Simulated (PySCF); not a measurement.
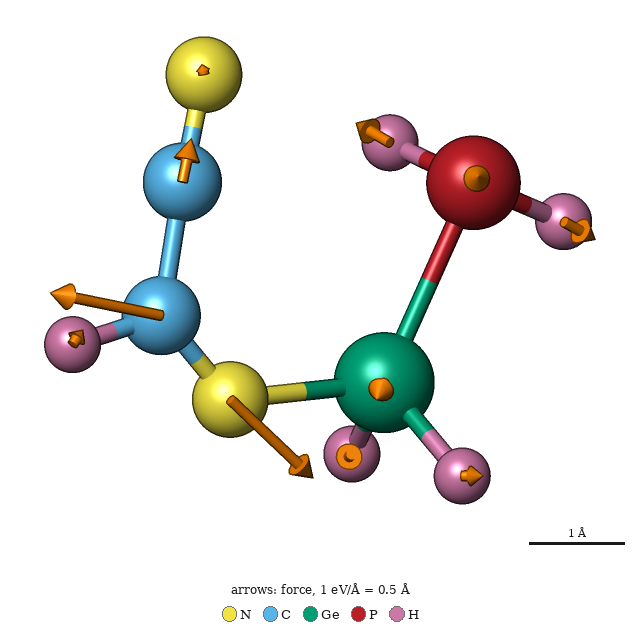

Starting geometry of C2H5GeN2P with the computed forces as orange arrows. The picture is a ball-and-stick view, seen at a tilt.

The start comes from GFN2-xTB. Its atoms were then displaced at random by about 0.01 Å.

The calculation used PBE0-D3(BJ)/def2-SVP geometry optimisation, gas phase (PySCF 2.14.0, density-fitted response routines). 

Question: What follows when this structure is relaxed?

Answer: It isn't relaxed: the largest force vector, on a C atom, is 2.85 eV/Å. The final displacements have little in common with the starting forces (cosine between the two patterns 0.05). The energy falls by 21.1 kJ/mol in 14 geometry steps. The atom that moves furthest after the best rigid fit is an N atom (0.59 Å). Largest moves by element: N 0.59 Å, H 0.45 Å, C 0.25 Å, P 0.18 Å, Ge 0.07 Å. Some distances before and after: H–P 1.379 → 1.426 Å, Ge–H 1.497 → 1.540 Å, C–N 1.229 → 1.263 Å, C–C 1.424 → 1.456 Å. Among the angles between lasting bonds that change: H–Ge–H 104.5° → 110.5°, N–Ge–H 97.9° → 103.8°, P–Ge–H 120.7° → 115.4°. Among other motions, groups turn about Ge–N by about 25°.

Timing: the PBE0-D3(BJ)/def2-SVP geometry optimisation behind this (11 atoms in its input) took 2.6 min of wall time on one thread of Arm Neoverse V1, with a peak memory of 0.51 GiB. The host was shared, so the time is rough.
